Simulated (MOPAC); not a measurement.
## Run report: GeSiH3SeBr, geometry relaxation

- system: GeSiH3SeBr
- method: PM3, closed shell, in an applied electric field, COSMO solvent benzene (MOPAC 23.2.5)

The geometry: force field.

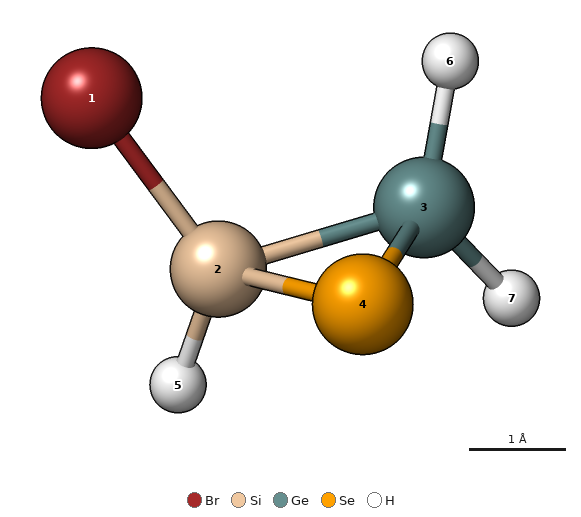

Figure 1. The structure as given in the input (ball-and-stick view, seen at a tilt; atoms are numbered from 1 in the order of the input). Sticks mark near contacts.

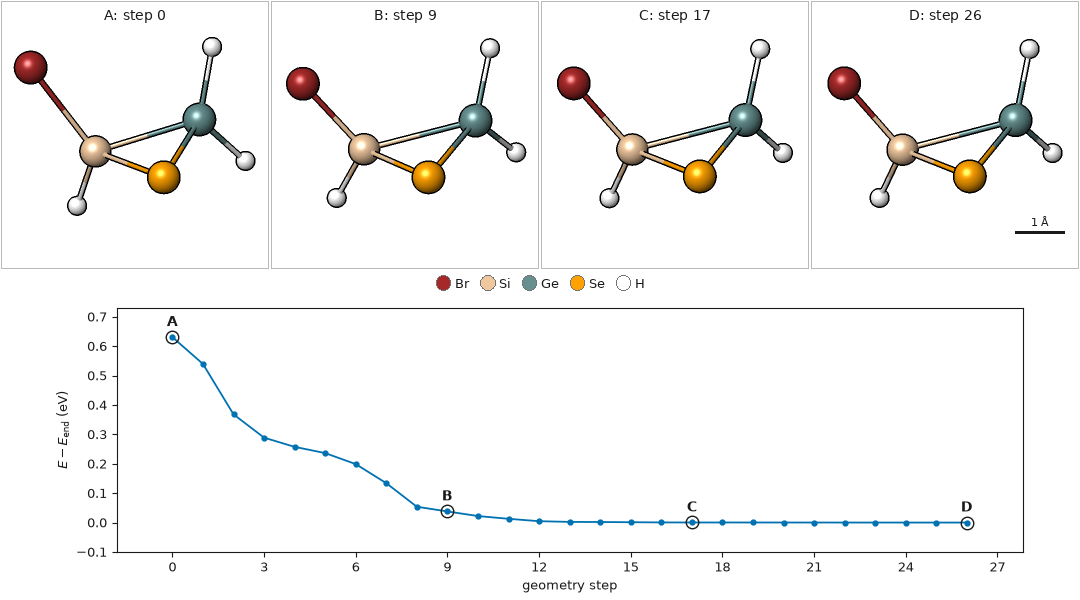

Figure 2. Frames of the relaxation (ball-and-stick view, seen at a tilt) above the curves, on which the letters mark them (steps are counted from 0).

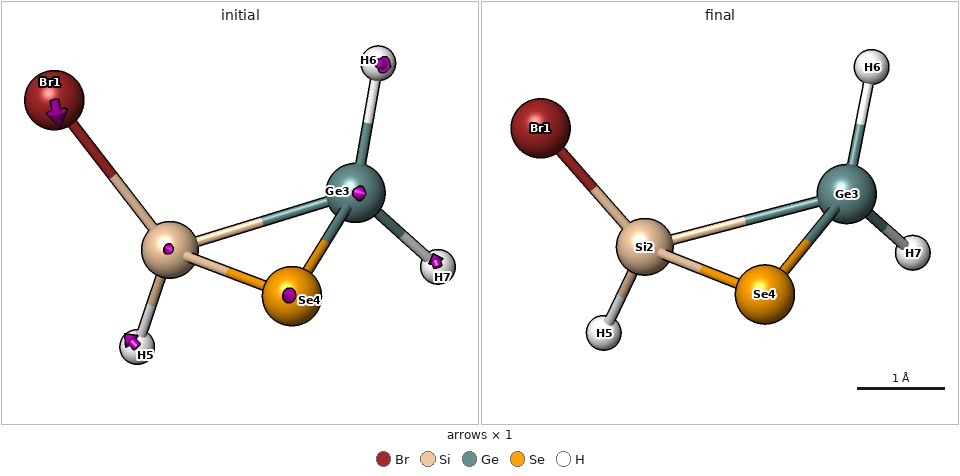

Figure 3. Before (left) and after (right) the relaxation, at one scale (ball-and-stick view, seen at a tilt). The pink arrows give the displacements, at true length. After 26 geometry steps the energy has fallen by 0.631 eV. The largest move after the best rigid fit is that of Br1, 0.35 Å. Largest moves by element: Br 0.35 Å, H 0.23 Å, Ge 0.18 Å, Se 0.18 Å, Si 0.10 Å. Distances before and after: Br1–Si2 2.254 → 1.861 Å, Si2–Ge3 2.260 → 2.426 Å, Ge3–Se4 2.346 → 2.430 Å, Ge3–H7 1.582 → 1.508 Å. Among the angles that change: H6–Ge3–H7 121.8° → 110.0°, Se4–Ge3–H7 112.3° → 123.8°, Br1–Si2–H5 124.6° → 113.9°. (Atoms are counted from 1 in the order of the input.)

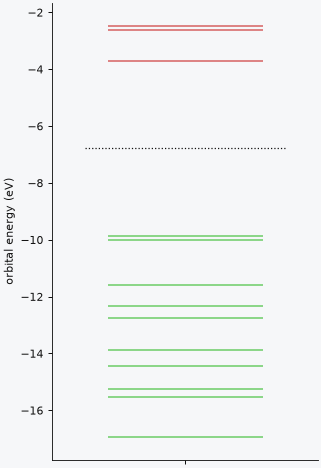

Figure 4. Orbital energies near the frontier; the dotted line parts filled from empty levels, and levels within 0.02 eV of each other stand side by side. Highest filled −9.86 eV, lowest empty −3.71 eV, 6.15 eV apart.

The input that produced these results follows, with the program's output.

**The input (run.mop)**
```
GNORM=0.1 CYCLES=200 EPS=2.27 FIELD=(0,0,0.3) PM3 THREADS=1 AUX(PRECISION=6)
BrGeH3SeSi
Br[SiH]1[GeH2][Se]1
Br    0.000000  0    0.000000  0    0.000000  0   0   0   0
Si    2.253661  1    0.000000  0    0.000000  0   1   0   0
Ge    2.259538  1  110.785320  1    0.000000  0   2   1   0
Se    2.316732  1  112.084000  1   66.818040  1   2   1   3
H     1.471703  1  124.622610  1 -146.328770  1   2   1   3
H     1.554293  1  115.877250  1  150.043510  1   3   2   5
H     1.582217  1  121.831700  1  152.930030  1   3   6   2
```

Launch command:
```bash
mopac run.mop
```

**What the program printed**
```
MOPAC v23.2.5
PM3 CALCULATION RESULTS

 *  PM3        - The PM3 Hamiltonian to be used
 *  FIELD      - AN EXTERNAL ELECTRIC FIELD IS TO BE USED
 *  EPS=2.27   - USE COSMO IMPLICIT SOLVATION MODEL
 *  THREADS=1  - MULTI-THREADING NOT USED
 *  CYCLES=    - DO A MAXIMUM OF 200 STEPS
 *  GNORM      - EXIT WHEN GRADIENT NORM DROPS BELOW 0.100
 *  AUX        - OUTPUT AUXILIARY INFORMATION
GNORM=0.1 CYCLES=200 EPS=2.27 FIELD=(0,0,0.3) PM3 THREADS=1 AUX(PRECISION=6)
 BrGeH3SeSi
 Br[SiH]1[GeH2][Se]1
  ATOM    CHEMICAL      BOND LENGTH      BOND ANGLE     TWIST ANGLE
 NUMBER    SYMBOL       (ANGSTROMS)      (DEGREES)       (DEGREES)
   (I)                     NA:I           NB:NA:I       NC:NB:NA:I       NA    NB    NC
     1      Br          0.00000000       0.0000000       0.0000000        0     0     0
     2      Si          2.25366100  *    0.0000000       0.0000000        1     0     0
     3      Ge          2.25953800  *  110.7853200  *    0.0000000        2     1     0
     4      Se          2.31673200  *  112.0840000  *   66.8180400  *     2     1     3
     5       H          1.47170300  *  124.6226100  * -146.3287700  *     2     1     3
     6       H          1.55429300  *  115.8772500  *  150.0435100  *     3     2     5
     7       H          1.58221700  *  121.8317000  *  152.9300300  *     3     6     2

          CARTESIAN COORDINATES

    NO.       ATOM           X           Y           Z

     1        Br          0.0000      0.0000      0.0000
     2        Si          2.2537      0.0000      0.0000
     3        Ge          3.0555      2.1125      0.0000
     4        Se          3.1247      0.8451      1.9734
     5         H          3.0898     -1.0079     -0.6715
     6         H          1.9889      3.2429      0.0135
     7         H          4.4932      2.3291     -0.6240

           Empirical Formula: H3 Br Si Ge Se  =     7 atoms

      MOLECULAR POINT GROUP   :   C1

      RHF CALCULATION, NO. OF DOUBLY OCCUPIED LEVELS = 12

          Geometry optimization using EF

          THE ELECTRIC FIELD IS   0.00000   0.00000   0.30000 VOLTS/ANGSTROM

          DIAGONAL MATRIX USED AS START HESSIAN

 CYCLE:     1 TIME:   0.008 TIME LEFT:  2.00D  GRAD.:    90.472 HEAT:  5.187242
 CYCLE:     2 TIME:   0.012 TIME LEFT:  2.00D  GRAD.:    67.917 HEAT:  3.085959
 CYCLE:     3 TIME:   0.004 TIME LEFT:  2.00D  GRAD.:    28.715 HEAT:-0.8646807
 CYCLE:     4 TIME:   0.004 TIME LEFT:  2.00D  GRAD.:    17.999 HEAT: -2.694377
 CYCLE:     5 TIME:   0.004 TIME LEFT:  2.00D  GRAD.:    14.408 HEAT: -3.415414
 CYCLE:     6 TIME:   0.004 TIME LEFT:  2.00D  GRAD.:    15.295 HEAT: -3.904850
 CYCLE:     7 TIME:   0.008 TIME LEFT:  2.00D  GRAD.:    20.548 HEAT: -4.767666
 CYCLE:     8 TIME:   0.004 TIME LEFT:  2.00D  GRAD.:    25.973 HEAT: -6.263878
 CYCLE:     9 TIME:   0.012 TIME LEFT:  2.00D  GRAD.:    18.585 HEAT: -8.112885
 CYCLE:    10 TIME:   0.004 TIME LEFT:  2.00D  GRAD.:    17.918 HEAT: -8.480649
 CYCLE:    11 TIME:   0.004 TIME LEFT:  2.00D  GRAD.:    11.232 HEAT: -8.842984
 CYCLE:    12 TIME:   0.004 TIME LEFT:  2.00D  GRAD.:    11.700 HEAT: -9.057457
 CYCLE:    13 TIME:   0.004 TIME LEFT:  2.00D  GRAD.:     5.627 HEAT: -9.246759
 CYCLE:    14 TIME:   0.008 TIME LEFT:  2.00D  GRAD.:     3.240 HEAT: -9.301017
 CYCLE:    15 TIME:   0.004 TIME LEFT:  2.00D  GRAD.:     2.257 HEAT: -9.311347
 CYCLE:    16 TIME:   0.004 TIME LEFT:  2.00D  GRAD.:     1.861 HEAT: -9.325916
 CYCLE:    17 TIME:   0.008 TIME LEFT:  2.00D  GRAD.:     1.257 HEAT: -9.341917
 CYCLE:    18 TIME:   0.004 TIME LEFT:  2.00D  GRAD.:     0.831 HEAT: -9.346933
 CYCLE:    19 TIME:   0.004 TIME LEFT:  2.00D  GRAD.:     0.669 HEAT: -9.346593
 CYCLE:    20 TIME:   0.004 TIME LEFT:  2.00D  GRAD.:     0.607 HEAT: -9.347876
 CYCLE:    21 TIME:   0.008 TIME LEFT:  2.00D  GRAD.:     0.536 HEAT: -9.348793
 CYCLE:    22 TIME:   0.004 TIME LEFT:  2.00D  GRAD.:     0.474 HEAT: -9.350342
 CYCLE:    23 TIME:   0.004 TIME LEFT:  2.00D  GRAD.:     0.444 HEAT: -9.351146
 CYCLE:    24 TIME:   0.004 TIME LEFT:  2.00D  GRAD.:     0.385 HEAT: -9.351339
 CYCLE:    25 TIME:   0.004 TIME LEFT:  2.00D  GRAD.:     0.250 HEAT: -9.352147
 CYCLE:    26 TIME:   0.008 TIME LEFT:  2.00D  GRAD.:     0.137 HEAT: -9.352558
 CYCLE:    27 TIME:   0.004 TIME LEFT:  2.00D  GRAD.:     0.087 HEAT: -9.352777

     GRADIENT =  0.08658 IS LESS THAN CUTOFF =  0.10000

 -------------------------------------------------------------------------------
 GNORM=0.1 CYCLES=200 EPS=2.27 FIELD=(0,0,0.3) PM3 THREADS=1 AUX(PRECISION=6)
 BrGeH3SeSi
 Br[SiH]1[GeH2][Se]1

     GEOMETRY OPTIMISED USING EIGENVECTOR FOLLOWING (EF).
     SCF FIELD WAS ACHIEVED

                              PM3 CALCULATION

          FINAL HEAT OF FORMATION =         -9.35278 KCAL/MOL =     -39.13202 KJ/MOL
          VAN DER WAALS AREA      =        150.40 SQUARE ANGSTROMS

          DIELECTRIC ENERGY       =         -0.13973 EV
          COSMO AREA              =        150.40 SQUARE ANGSTROMS
          COSMO VOLUME            =        153.03 CUBIC ANGSTROMS

          GRADIENT NORM           =          0.08658          =       0.03272 PER ATOM
          IONIZATION POTENTIAL    =          9.857827 EV
          HOMO LUMO ENERGIES (EV) =         -9.858 -3.713
          NO. OF FILLED LEVELS    =         12
          MOLECULAR WEIGHT        =        262.5632         POINT GROUP:  C1

          MOLECULAR DIMENSIONS (Angstroms)

            Atom       Atom       Distance
            H     7   Br     1     4.79976
            H     6    H     5     4.18762
            H     6   Se     4     2.63066

          SCF CALCULATIONS        =         31

          WALL-CLOCK TIME         =      0.156 SECONDS
          COMPUTATION TIME        =      0.151 SECONDS

  ATOM    CHEMICAL      BOND LENGTH      BOND ANGLE     TWIST ANGLE
 NUMBER    SYMBOL       (ANGSTROMS)      (DEGREES)       (DEGREES)
   (I)                     NA:I           NB:NA:I       NC:NB:NA:I       NA    NB    NC
     1      Br          0.00000000       0.0000000       0.0000000        0     0     0
     2      Si          1.86139348  *    0.0000000       0.0000000        1     0     0
     3      Ge          2.42553534  *  116.5325105  *    0.0000000        2     1     0
     4      Se          2.37182882  *  114.8389370  *   68.3723186  *     2     1     3
     5       H          1.48674311  *  113.9074006  * -141.5974467  *     2     1     3
     6       H          1.50440412  *  115.7691572  *  130.3427640  *     3     2     5
     7       H          1.50839878  *  109.9780955  *  130.3906160  *     3     6     2

                             CARTESIAN COORDINATES

   1   Br        0.000000000     0.000000000     0.000000000
   2   Si        1.861393478     0.000000000     0.000000000
   3   Ge        2.944893556     2.170080479     0.000000000
   4   Se        2.857724985     0.793324032     2.000882922
   5    H        2.463910505    -1.065145166    -0.844300942
   6    H        2.042990108     3.351417153    -0.232906799
   7    H        4.141454638     2.246868603    -0.915211472

           Empirical Formula: H3 Br Si Ge Se  =     7 atoms

      MOLECULAR POINT GROUP   :   C1

                  EIGENVALUES
 -21.43735 -18.83219 -16.94416 -15.54653 -15.23952 -14.43663 -13.87834 -12.73692
 -12.32341 -11.59162 -10.01221  -9.85783  -3.71302  -2.62354  -2.46877  -1.30542
   0.12111   0.94216   3.67953

              NET ATOMIC CHARGES AND DIPOLE CONTRIBUTIONS

  ATOM NO.   TYPE          CHARGE      No. of ELECS.   s-Pop       p-Pop
    1         Br          -0.298842        7.2988     1.66628     5.63256
    2         Si           0.771585        3.2284     0.95457     2.27385
    3         Ge           0.017836        3.9822     0.49515     3.48701
    4         Se          -0.375009        6.3750     1.94374     4.43127
    5          H          -0.005696        1.0057     1.00570
    6          H          -0.064729        1.0647     1.06473
    7          H          -0.045145        1.0451     1.04515
 DIPOLE           X         Y         Z       TOTAL
 POINT-CHG.     0.403    -2.743    -3.310     4.318
 HYBRID        -0.404     0.571    -0.307     0.764
 SUM           -0.001    -2.172    -3.617     4.219

          ATOMIC ORBITAL ELECTRON POPULATIONS

     Atom    s        px        py        pz
    1 Br   1.66628   1.71107   1.96205   1.95945
    2 Si   0.95457   0.69306   0.78855   0.79225
    3 Ge   0.49515   1.20654   1.25394   1.02653
    4 Se   1.94374   1.77566   1.46818   1.18742
    5  H   1.00570
    6  H   1.06473
    7  H   1.04515

 *                    *
 * JOB ENDED NORMALLY *
 *                    *

 TOTAL JOB TIME:             0.16 SECONDS

 == MOPAC DONE ==
```

**Trajectory as extended XYZ (Å, eV, eV/Å), 27 frames, from step=0 to step=26**
```
7
Properties=species:S:1:pos:R:3 step=0 energy=0.22494
Br    0.0000    0.0000    0.0000
Si    2.2537    0.0000    0.0000
Ge    3.0555    2.1125    0.0000
Se    3.1247    0.8451    1.9734
H     3.0898   -1.0079   -0.6715
H     1.9889    3.2429    0.0135
H     4.4932    2.3291   -0.6240
7
Properties=species:S:1:pos:R:3 step=1 energy=0.13382
Br    0.0000    0.0000    0.0000
Si    2.2475    0.0000    0.0000
Ge    3.0281    2.1544    0.0000
Se    3.0839    0.6891    2.0730
H     3.0646   -1.0198   -0.6810
H     1.9509    3.2600    0.0369
H     4.4295    2.4069   -0.6542
7
Properties=species:S:1:pos:R:3 step=2 energy=-0.03750
Br    0.0000    0.0000    0.0000
Si    2.2359    0.0000    0.0000
Ge    3.0433    2.1833    0.0000
Se    3.0588    0.8168    2.0523
H     3.0080   -1.0414   -0.7075
H     1.9870    3.2797    0.0820
H     4.3749    2.4516   -0.7229
7
Properties=species:S:1:pos:R:3 step=3 energy=-0.11684
Br    0.0000    0.0000    0.0000
Si    2.2170    0.0000    0.0000
Ge    3.0513    2.2264    0.0000
Se    3.0490    0.8999    2.0386
H     2.9381   -1.0772   -0.7151
H     2.0142    3.3109    0.0837
H     4.3250    2.5106   -0.7525
7
Properties=species:S:1:pos:R:3 step=4 energy=-0.14811
Br    0.0000    0.0000    0.0000
Si    2.1958    0.0000    0.0000
Ge    3.0577    2.2555    0.0000
Se    3.0480    0.9217    2.0353
H     2.8749   -1.1128   -0.7055
H     2.0352    3.3380    0.0444
H     4.3062    2.5396   -0.7544
7
Properties=species:S:1:pos:R:3 step=5 energy=-0.16933
Br    0.0000    0.0000    0.0000
Si    2.1709    0.0000    0.0000
Ge    3.0648    2.2639    0.0000
Se    3.0492    0.9143    2.0308
H     2.8165   -1.1432   -0.6887
H     2.0570    3.3553   -0.0204
H     4.3134    2.5322   -0.7463
7
Properties=species:S:1:pos:R:3 step=6 energy=-0.20675
Br    0.0000    0.0000    0.0000
Si    2.1172    0.0000    0.0000
Ge    3.0771    2.2550    0.0000
Se    3.0395    0.8832    2.0207
H     2.7067   -1.1858   -0.6647
H     2.1049    3.3714   -0.1412
H     4.3369    2.4780   -0.7436
7
Properties=species:S:1:pos:R:3 step=7 energy=-0.27163
Br    0.0000    0.0000    0.0000
Si    2.0256    0.0000    0.0000
Ge    3.0822    2.2188    0.0000
Se    2.9998    0.8284    2.0069
H     2.5388   -1.2229   -0.6566
H     2.1717    3.3724   -0.2796
H     4.3457    2.3656   -0.7797
7
Properties=species:S:1:pos:R:3 step=8 energy=-0.35181
Br    0.0000    0.0000    0.0000
Si    1.9007    0.0000    0.0000
Ge    3.0571    2.1428    0.0000
Se    2.9130    0.7487    1.9948
H     2.3527   -1.2268   -0.6879
H     2.2126    3.3473   -0.3699
H     4.3112    2.2050   -0.8625
7
Properties=species:S:1:pos:R:3 step=9 energy=-0.36776
Br    0.0000    0.0000    0.0000
Si    1.8902    0.0000    0.0000
Ge    3.0244    2.1015    0.0000
Se    2.8700    0.7275    2.0066
H     2.4034   -1.1623   -0.7572
H     2.1486    3.3308   -0.2551
H     4.2665    2.2032   -0.9150
7
Properties=species:S:1:pos:R:3 step=10 energy=-0.38347
Br    0.0000    0.0000    0.0000
Si    1.8631    0.0000    0.0000
Ge    3.0254    2.1057    0.0000
Se    2.8588    0.7438    2.0036
H     2.3636   -1.1609   -0.7749
H     2.1708    3.3351   -0.2694
H     4.2386    2.1895   -0.9317
7
Properties=species:S:1:pos:R:3 step=11 energy=-0.39277
Br    0.0000    0.0000    0.0000
Si    1.8897    0.0000    0.0000
Ge    3.0304    2.1449    0.0000
Se    2.8818    0.8022    2.0095
H     2.4304   -1.1346   -0.8004
H     2.1649    3.3495   -0.2194
H     4.2156    2.2532   -0.9123
7
Properties=species:S:1:pos:R:3 step=12 energy=-0.40098
Br    0.0000    0.0000    0.0000
Si    1.8682    0.0000    0.0000
Ge    3.0120    2.1302    0.0000
Se    2.8646    0.7808    2.0106
H     2.4251   -1.1165   -0.8149
H     2.1501    3.3430   -0.2224
H     4.2034    2.2291   -0.9173
7
Properties=species:S:1:pos:R:3 step=13 energy=-0.40333
Br    0.0000    0.0000    0.0000
Si    1.8623    0.0000    0.0000
Ge    2.9967    2.1312    0.0000
Se    2.8633    0.7732    2.0104
H     2.4416   -1.0998   -0.8219
H     2.1324    3.3429   -0.2239
H     4.1977    2.2244   -0.9071
7
Properties=species:S:1:pos:R:3 step=14 energy=-0.40378
Br    0.0000    0.0000    0.0000
Si    1.8605    0.0000    0.0000
Ge    2.9819    2.1401    0.0000
Se    2.8662    0.7735    2.0086
H     2.4588   -1.0859   -0.8255
H     2.1128    3.3471   -0.2259
H     4.1901    2.2281   -0.8962
7
Properties=species:S:1:pos:R:3 step=15 energy=-0.40441
Br    0.0000    0.0000    0.0000
Si    1.8610    0.0000    0.0000
Ge    2.9729    2.1489    0.0000
Se    2.8679    0.7775    2.0064
H     2.4659   -1.0798   -0.8266
H     2.0988    3.3520   -0.2249
H     4.1824    2.2339   -0.8943
7
Properties=species:S:1:pos:R:3 step=16 energy=-0.40510
Br    0.0000    0.0000    0.0000
Si    1.8614    0.0000    0.0000
Ge    2.9619    2.1599    0.0000
Se    2.8677    0.7842    2.0031
H     2.4691   -1.0745   -0.8285
H     2.0805    3.3584   -0.2209
H     4.1688    2.2418   -0.8991
7
Properties=species:S:1:pos:R:3 step=17 energy=-0.40532
Br    0.0000    0.0000    0.0000
Si    1.8613    0.0000    0.0000
Ge    2.9557    2.1651    0.0000
Se    2.8653    0.7880    2.0015
H     2.4673   -1.0726   -0.8307
H     2.0695    3.3613   -0.2167
H     4.1583    2.2459   -0.9065
7
Properties=species:S:1:pos:R:3 step=18 energy=-0.40531
Br    0.0000    0.0000    0.0000
Si    1.8609    0.0000    0.0000
Ge    2.9514    2.1675    0.0000
Se    2.8629    0.7899    2.0006
H     2.4648   -1.0717   -0.8332
H     2.0617    3.3617   -0.2139
H     4.1499    2.2477   -0.9131
7
Properties=species:S:1:pos:R:3 step=19 energy=-0.40536
Br    0.0000    0.0000    0.0000
Si    1.8607    0.0000    0.0000
Ge    2.9486    2.1683    0.0000
Se    2.8613    0.7906    2.0003
H     2.4632   -1.0713   -0.8352
H     2.0562    3.3607   -0.2136
H     4.1443    2.2482   -0.9169
7
Properties=species:S:1:pos:R:3 step=20 energy=-0.40540
Br    0.0000    0.0000    0.0000
Si    1.8606    0.0000    0.0000
Ge    2.9451    2.1691    0.0000
Se    2.8600    0.7908    2.0000
H     2.4620   -1.0708   -0.8380
H     2.0494    3.3583   -0.2160
H     4.1385    2.2479   -0.9197
7
Properties=species:S:1:pos:R:3 step=21 energy=-0.40547
Br    0.0000    0.0000    0.0000
Si    1.8608    0.0000    0.0000
Ge    2.9431    2.1695    0.0000
Se    2.8598    0.7909    1.9999
H     2.4623   -1.0700   -0.8400
H     2.0450    3.3558   -0.2204
H     4.1361    2.2472   -0.9194
7
Properties=species:S:1:pos:R:3 step=22 energy=-0.40550
Br    0.0000    0.0000    0.0000
Si    1.8611    0.0000    0.0000
Ge    2.9426    2.1698    0.0000
Se    2.8600    0.7912    2.0001
H     2.4632   -1.0689   -0.8413
H     2.0432    3.3539   -0.2251
H     4.1367    2.2465   -0.9175
7
Properties=species:S:1:pos:R:3 step=23 energy=-0.40551
Br    0.0000    0.0000    0.0000
Si    1.8614    0.0000    0.0000
Ge    2.9432    2.1700    0.0000
Se    2.8598    0.7918    2.0004
H     2.4641   -1.0675   -0.8424
H     2.0429    3.3526   -0.2291
H     4.1386    2.2461   -0.9156
7
Properties=species:S:1:pos:R:3 step=24 energy=-0.40555
Br    0.0000    0.0000    0.0000
Si    1.8615    0.0000    0.0000
Ge    2.9444    2.1699    0.0000
Se    2.8591    0.7926    2.0008
H     2.4645   -1.0660   -0.8435
H     2.0434    3.3517   -0.2326
H     4.1412    2.2459   -0.9143
7
Properties=species:S:1:pos:R:3 step=25 energy=-0.40557
Br    0.0000    0.0000    0.0000
Si    1.8615    0.0000    0.0000
Ge    2.9450    2.1699    0.0000
Se    2.8584    0.7930    2.0009
H     2.4642   -1.0654   -0.8439
H     2.0436    3.3514   -0.2333
H     4.1420    2.2462   -0.9144
7
Properties=species:S:1:pos:R:3 step=26 energy=-0.40558
Br    0.0000    0.0000    0.0000
Si    1.8614    0.0000    0.0000
Ge    2.9449    2.1701    0.0000
Se    2.8577    0.7933    2.0009
H     2.4639   -1.0651   -0.8443
H     2.0430    3.3514   -0.2329
H     4.1415    2.2469   -0.9152
```

**Summary**

```json
{"quantity": "outcome", "value": "converged"}
{"quantity": "heat of formation", "value": "−9.35 kcal/mol"}
{"quantity": "basis functions", "value": "19"}
{"quantity": "HOMO", "value": "−9.86 eV"}
{"quantity": "LUMO", "value": "−3.71 eV"}
{"quantity": "dipole moment", "value": "4.22 D"}
{"quantity": "hardware", "value": "1 thread of Arm Neoverse N1, 54 GiB of memory available, shared host"}
{"quantity": "peak memory", "value": "0.074 GiB"}
```

MOPAC's energies along a path are heats of formation.
